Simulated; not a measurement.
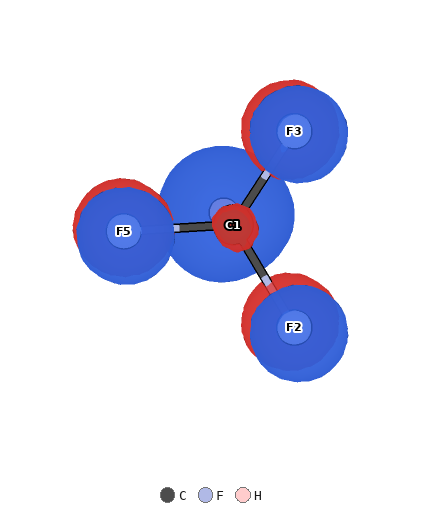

The picture shows: CHF3. The HOMO at ±0.2 Å⁻³ᐟ² (red and blue are the two phases), seen across its widest extent.

The product side of a reaction path; geometry: PBE0-D4/def2-TZVP.

Level of theory: RKS PBE0-D4/def2-TZVPP.

The calculation's input:

```
crystal:
  periodic: [false, false, false]
  atoms:
    - {symbol: C, position_ang: [-0.050577, 0.024407, -0.021162]}
    - {symbol: F, position_ang: [-0.194079, -1.291476, 0.122065]}
    - {symbol: F, position_ang: [0.959223, 0.251029, -0.858778]}
    - {symbol: H, position_ang: [-0.971677, 0.468395, -0.405986]}
    - {symbol: F, position_ang: [0.257210, 0.547744, 1.163761]}
basis:
  gaussian: {orbitals: def2-TZVPP}
hamiltonian: {xc: pbe0, dispersion: d4}
output: {orbitals: {seedname: orbitals}}
```

Launched as:

```sh
dft run in.yaml --threads 2 --pin off --events-out ev --progress --plain --max-ram 4352MiB
```

### Where does this orbital lie, and at what energy?

By Hirshfeld shares it lies mainly on F2 (about 20 %), F3 (about 20 %), F5 (about 20 %), C1 (about 20 %) and H4 (about 20 %). Its energy is −11.34 eV.

The PBE0-D4/def2-TZVPP run behind this (5 atoms in its input) took 1.4 s on 2 threads (processor not recorded). The program was a development build.
